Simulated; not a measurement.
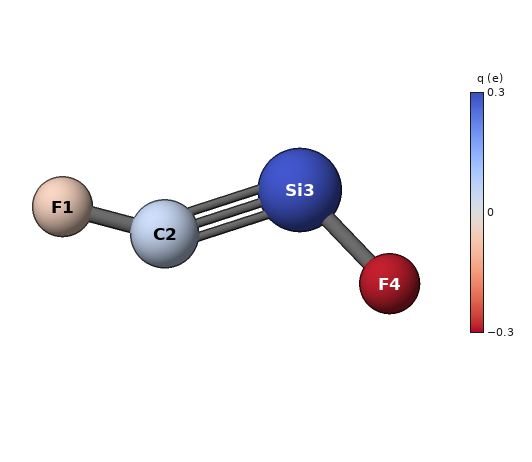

Atoms are coloured by their Mulliken charges. The computed structure is the end point of a PBE0-D4/def2-TZVP optimisation. No frequency run is at hand to confirm it as a minimum. Properties computed with RKS PBE0-D4/def2-TZVP.

Give the Mulliken charges atom by atom.

```json
{"atom": "F1", "value (e)": "−0.05"}
{"atom": "C2", "value (e)": "0.05"}
{"atom": "Si3", "value (e)": "0.29"}
{"atom": "F4", "value (e)": "−0.29"}
```

Mulliken values depend strongly on the basis set and can even reverse the polarity of a bond.

The PBE0-D4/def2-TZVP relaxation behind this (4 atoms in its input) took 22 s of wall time on 2 threads of Arm Neoverse V1. The host was shared with other jobs. The program was a development build.
